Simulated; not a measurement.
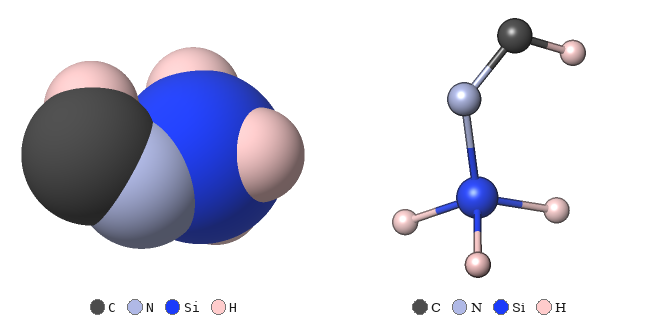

The same structure drawn twice, from different directions.

State: charge −1, singlet. Computed geometry: PBE0-D4/def2-TZVPD optimisation. No frequency run is at hand to confirm it as a minimum.

### What is the molecular formula?

CH₄NSi⁻, 7 atoms: 1 carbon, 4 hydrogen, 1 nitrogen and 1 silicon.

### Count the bonded pairs by element.

3 Si–H, 1 C–N, 1 N–Si, 1 C–H.

### Name some functional groups or characteristic bonds that it holds.

Among them: Si–H bond, Si–N bond.

Timing: the PBE0-D4/def2-TZVPD relaxation behind this (7 atoms in its input) needed 30 s on 2 threads of Arm Neoverse V1. The host was shared, so the time is rough. The program was a development build.
